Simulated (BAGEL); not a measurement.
# CH2ClNSi (SMILES N#C[SiH2]Cl): RI-MP2/def2-SVPD (density fitting with qzvpp-jkfit)

What is the energy change on altering one bond length of CH2ClNSi at RI-MP2/def2-SVPD (density fitting with qzvpp-jkfit)? 

Program for the calculation: BAGEL 1.2.2.

4 further runs of the same task are left out: 2 that didn't finish, 2 set aside as unsound or not needed.

### Step 1. The molecule

The species is CH2ClNSi (6 atoms), meant as a singlet with charge 0. SMILES: `N#C[SiH2]Cl`. Geometry: relaxed at PBE0-D4/def2-TZVP.

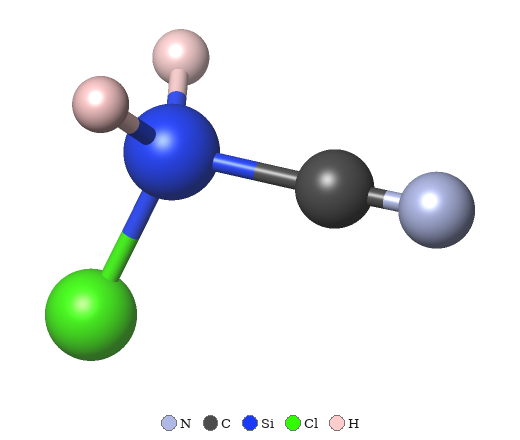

Viewed from a chosen angle; nitrogen light blue, carbon dark grey, silicon blue, chlorine green, hydrogen pink.

### Step 2. The energy at RI-MP2/def2-SVPD (density fitting with qzvpp-jkfit)

Input file job.json:

```json
{ "bagel": [

{
  "title": "molecule",
  "basis": "def2-svpd.json",
  "df_basis": "qzvpp-jkfit",
  "angstrom": true,
  "geometry": [
    { "atom": "N", "xyz": [       0.718400,      -2.181700,       0.871400 ] },
    { "atom": "C", "xyz": [       0.411500,      -1.147500,       0.468400 ] },
    { "atom": "Si", "xyz": [      -0.052400,       0.521300,      -0.167200 ] },
    { "atom": "Cl", "xyz": [      -1.890800,       0.388400,      -1.028300 ] },
    { "atom": "H", "xyz": [       0.951900,       0.912500,      -1.173900 ] },
    { "atom": "H", "xyz": [      -0.096700,       1.443000,       0.983200 ] }
  ]
},

{ "title": "hf", "charge": 0 },

{ "title": "mp2", "charge": 0, "ncore": 12 }

]}
```

The basis set def2-SVPD is read from a file made from the Basis Set Exchange's data (not shown).

Launch:

```sh
$ BAGEL_NUM_THREADS=1 BAGEL job.json > job.out
```

The log of the run:

```text
* using 1 threads per process

  ===============================================================
  ===============================================================

  *** Geometry ***

  { "atom" : "N", "xyz" : [      1.357579,     -4.122815,      1.646707 ] },
  { "atom" : "C", "xyz" : [      0.777622,     -2.168461,      0.885148 ] },
  { "atom" : "Si", "xyz" : [     -0.099022,      0.985114,     -0.315962 ] },
  { "atom" : "Cl", "xyz" : [     -3.573094,      0.733970,     -1.943205 ] },
  { "atom" : "H", "xyz" : [      1.798830,      1.724375,     -2.218349 ] },
  { "atom" : "H", "xyz" : [     -0.182737,      2.726875,      1.857979 ] },

  Number of auxiliary basis functions:      444

  Since a DF basis is specified, we compute 2- and 3-index integrals:
    o Being stored without compression. Storage requirement is 0.041 GB

  Number of basis functions:      107
  Number of electrons      :       46

    * METHOD: MOLECULE                             0.17

  *** RHF ***

  === Nuclear Repulsion ===
   175.8564385032

      * DIIS with orbital gradients will be used.

  === RHF iteration (def2-svpd.json) ===
      0       -841.48466249          0.01587133           0.07
      1       -841.56582397          0.01336739           0.07
      2       -841.65995063          0.00192403           0.07
      3       -841.66273696          0.00058147           0.07
      4       -841.66304523          0.00008823           0.07
      5       -841.66305546          0.00002633           0.07
      6       -841.66305637          0.00000931           0.07
      7       -841.66305647          0.00000212           0.07
      8       -841.66305648          0.00000096           0.07
      9       -841.66305648          0.00000052           0.07
     10       -841.66305648          0.00000033           0.07
     11       -841.66305648          0.00000011           0.07
     12       -841.66305648          0.00000003           0.07
     13       -841.66305648          0.00000001           0.07
     14       -841.66305648          0.00000000           0.07
    * SCF iteration converged.

    * Permanent dipole moment:
           (   -0.055755,    -1.254001,     0.280676) a.u.

    * METHOD: HF                                   1.25

  *** RHF ***

  === Nuclear Repulsion ===
   175.8564385032

      * DIIS with orbital gradients will be used.

  === RHF iteration (def2-svpd.json) ===
      0       -841.66305648          0.00000000           0.07
    * SCF iteration converged.

    * Permanent dipole moment:
           (   -0.055755,    -1.254001,     0.280676) a.u.

  === DF-MP2 calculation ===

    * freezing 12 orbitals
    * 3-index integral transformation done
    * assembly done

      MP2 correlation energy:   -0.5307574192      0.04

      MP2 total energy:       -842.1938139036

    * METHOD: MP2                                  0.18

  ===============================================================
```

Run time: 1.8 s. Hardware: 1 thread of Arm Neoverse V2, shared host; peak memory 0.14 GiB.

### Step 3. The distorted shape

Input file mp2.json:

```json
{ "bagel" : [

{
  "title" : "molecule",
  "basis" : "def2-svpd.json",
  "df_basis" : "qzvpp-jkfit",
  "angstrom" : true,
  "geometry" : [
    { "atom" : "N", "xyz" : [       0.725046,      -2.319972,       0.698819 ] },
    { "atom" : "C", "xyz" : [       0.418146,      -1.285772,       0.295819 ] },
    { "atom" : "Si", "xyz" : [      -0.045754,       0.383028,      -0.339781 ] },
    { "atom" : "Cl", "xyz" : [      -1.884154,       0.250128,      -1.200881 ] },
    { "atom" : "H", "xyz" : [       0.958546,       0.774228,      -1.346481 ] },
    { "atom" : "H", "xyz" : [      -0.096700,       1.443000,       0.983200 ] }
  ]
},

{
  "title" : "hf"
},

{
  "title" : "mp2",
  "ncore" : 12
}

]}
```

The basis set def2-SVPD is read from a file made from the Basis Set Exchange's data (not shown).

Launch:

```sh
$ BAGEL_NUM_THREADS=1 BAGEL mp2.json > mp2.out
```

The log of the run:

```text
* using 1 threads per process

  ===============================================================
  ===============================================================

  *** Geometry ***

  { "atom" : "N", "xyz" : [      1.370138,     -4.384112,      1.320577 ] },
  { "atom" : "C", "xyz" : [      0.790181,     -2.429757,      0.559017 ] },
  { "atom" : "Si", "xyz" : [     -0.086463,      0.723818,     -0.642093 ] },
  { "atom" : "Cl", "xyz" : [     -3.560535,      0.472673,     -2.269336 ] },
  { "atom" : "H", "xyz" : [      1.811389,      1.463079,     -2.544480 ] },
  { "atom" : "H", "xyz" : [     -0.182737,      2.726875,      1.857979 ] },

  Number of auxiliary basis functions:      444

  Since a DF basis is specified, we compute 2- and 3-index integrals:
    o Being stored without compression. Storage requirement is 0.041 GB

  Number of basis functions:      107
  Number of electrons      :       46

    * METHOD: MOLECULE                             0.17

  *** RHF ***

  === Nuclear Repulsion ===
   174.9056599392

      * DIIS with orbital gradients will be used.

  === RHF iteration (def2-svpd.json) ===
      0       -841.46740400          0.01588394           0.07
      1       -841.54837295          0.01352944           0.06
      2       -841.64517304          0.00189224           0.06
      3       -841.64795096          0.00058686           0.07
      4       -841.64827160          0.00008922           0.06
      5       -841.64828221          0.00002709           0.06
      6       -841.64828319          0.00000981           0.06
      7       -841.64828331          0.00000212           0.06
      8       -841.64828332          0.00000101           0.06
      9       -841.64828332          0.00000059           0.06
     10       -841.64828332          0.00000036           0.06
     11       -841.64828332          0.00000011           0.06
     12       -841.64828332          0.00000004           0.06
     13       -841.64828332          0.00000001           0.06
     14       -841.64828332          0.00000000           0.06
    * SCF iteration converged.

    * Permanent dipole moment:
           (   -0.044669,    -1.181457,     0.357638) a.u.

    * METHOD: HF                                   1.13

  *** RHF ***

  === Nuclear Repulsion ===
   174.9056599392

      * DIIS with orbital gradients will be used.

  === RHF iteration (def2-svpd.json) ===
      0       -841.64828332          0.00000000           0.06
    * SCF iteration converged.

    * Permanent dipole moment:
           (   -0.044669,    -1.181457,     0.357638) a.u.

  === DF-MP2 calculation ===

    * freezing 12 orbitals
    * 3-index integral transformation done
    * assembly done

      MP2 correlation energy:   -0.5321059631      0.04

      MP2 total energy:       -842.1803892827

    * METHOD: MP2                                  0.17

  ===============================================================
```

Wall time 1.6 s (1 thread of Arm Neoverse V2, shared host); peak memory 0.13 GiB.

### Step 4. Results

At RI-MP2/def2-SVPD (density fitting with qzvpp-jkfit), 12 core orbitals frozen:

```
                                                          quantity          value
                                         first shape: total energy  -842.19381 Eh
         first shape: correlation energy (12 core orbitals frozen)     -530.8 mEh
                                     distorted shape: total energy  -842.18039 Eh
     distorted shape: correlation energy (12 core orbitals frozen)     -532.1 mEh
energy change with the Si3–H6 bond stretched from 1.475 to 1.696 Å       0.365 eV
```

With the Si3–H6 bond stretched from 1.475 to 1.696 Å the energy rises by 0.37 eV (8.4 kcal/mol). The first shape isn't relaxed at this level, so the change isn't measured from a minimum.
